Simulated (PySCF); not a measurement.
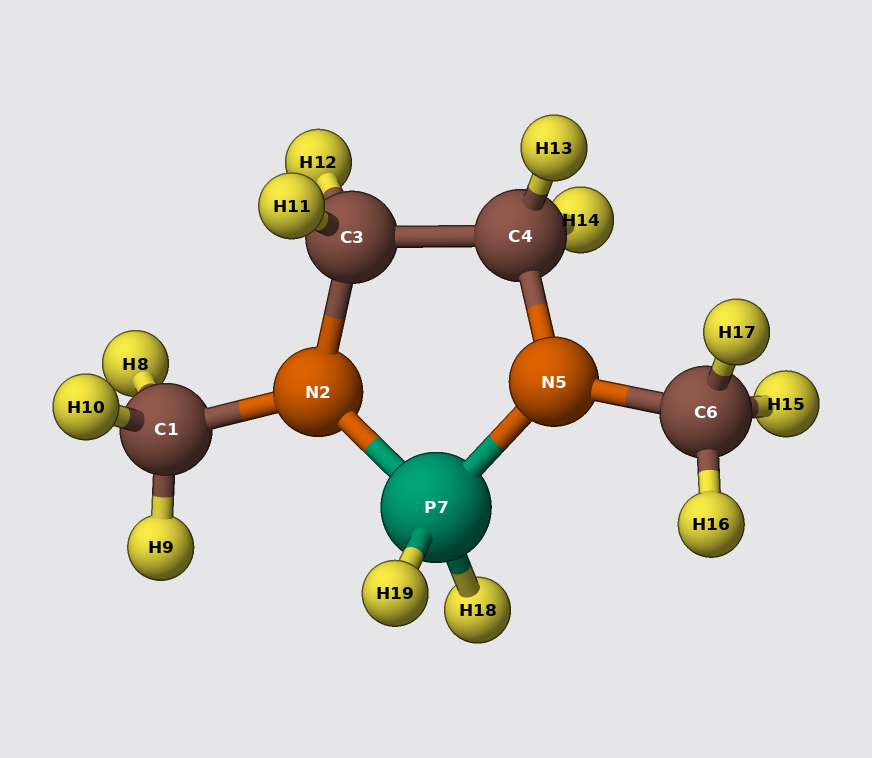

Every bond is drawn as one stick. State: charge +1, singlet. The geometry was computed by an optimisation with GFN2-xTB. No frequency run is at hand to confirm it as a minimum. Level of theory: PBE0/pcSseg-1 (PySCF 2.14.0).

List the Mayer bond orders of C3–C4, N2–C3, C3–H12, C3–H11, C1–N2, N2–P7, C1–H10, C1–H9, C1–H8, P7–H18 (one bond of each equivalent set).

```tsv
bond	Mayer order	length (Å)
C3–C4	1.04	1.525
N2–C3	0.85	1.472
C3–H12	0.94	1.091
C3–H11	0.94	1.094
C1–N2	0.88	1.455
N2–P7	1.12	1.632
C1–H10	0.96	1.092
C1–H9	0.96	1.089
C1–H8	0.95	1.090
P7–H18	0.87	1.393
```

The geometry is semi-empirical. Around P such bond lengths and angles can be off by a tenth of an ångström or more and by several degrees, and values that hang on the shape move with them.

Timing: the PBE0/pcSseg-1 NMR shielding run behind this (19 atoms in its input) took 98 s of wall time on one thread (processor not recorded).
